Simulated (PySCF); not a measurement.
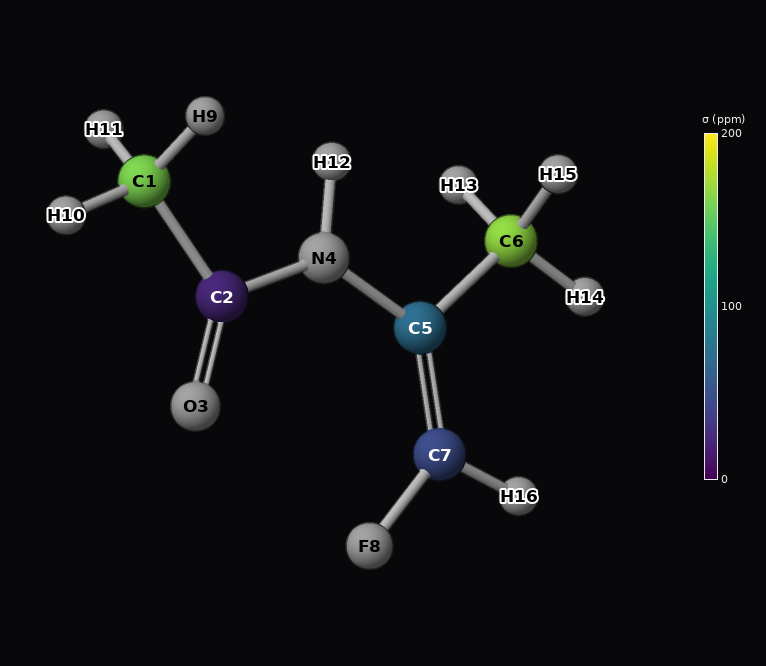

Atoms are coloured by their isotropic NMR shieldings (C only, the others grey). Geometry: an end point of a reaction path computed with GFN2-xTB. Method: GIAO PBE0/pcSseg-1 NMR shielding, non-relativistic, gas phase (PySCF 2.14.0).

**Which C atom is the most shielded (lowest chemical shift)?**

C6 (167.1 ppm).

**Which C atom is the least shielded (highest chemical shift)?**

C2 (22.6 ppm).

**How wide is the range of C shifts?**

144.5 ppm.

Give the isotropic NMR shieldings of the C atoms atom by atom.

```json
{"atom": "C1", "σ (ppm)": "160.9"}
{"atom": "C2", "σ (ppm)": "22.6"}
{"atom": "C5", "σ (ppm)": "71.6"}
{"atom": "C6", "σ (ppm)": "167.1"}
{"atom": "C7", "σ (ppm)": "46.7"}
```

The PBE0/pcSseg-1 NMR shielding run behind this (16 atoms in its input) took 35 s of wall time on one thread of Arm Neoverse N1, with a peak memory of 0.81 GiB. The host was shared with other jobs, which can slow a run.
